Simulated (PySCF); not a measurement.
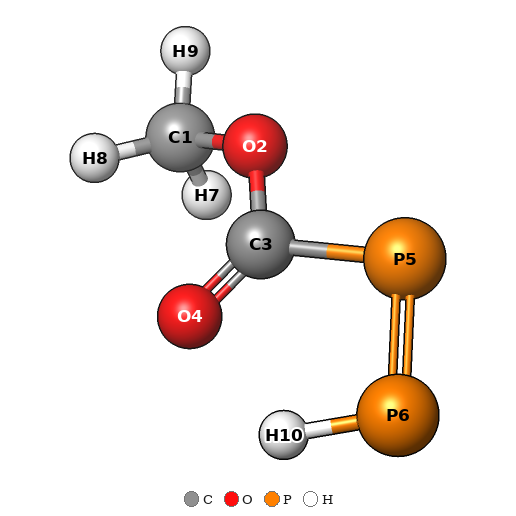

Geometry: a distorted geometry made from a computed GFN2-xTB structure, not a minimum. Electric field gradients from the ground-state density, B3LYP/pcJ-1 (PySCF 2.14.0), non-relativistic apart from any core potentials.

Give the largest field-gradient component, the quadrupole coupling constant and the asymmetry for 17O at O2 (Q = −25.6 mb), 17O at O4 (Q = −25.6 mb).

| atom | V_zz (a.u.) | e²qQ/h (MHz) | η |
| --- | --- | --- | --- |
| O2 | 1.727 | −10.39 | 0.46 |
| O4 | −1.462 | 8.79 | 0.22 |

Cost: the B3LYP/pcJ-1 indirect spin-spin coupling run behind this (10 atoms in its input) needed 33 s on one thread (processor not recorded).
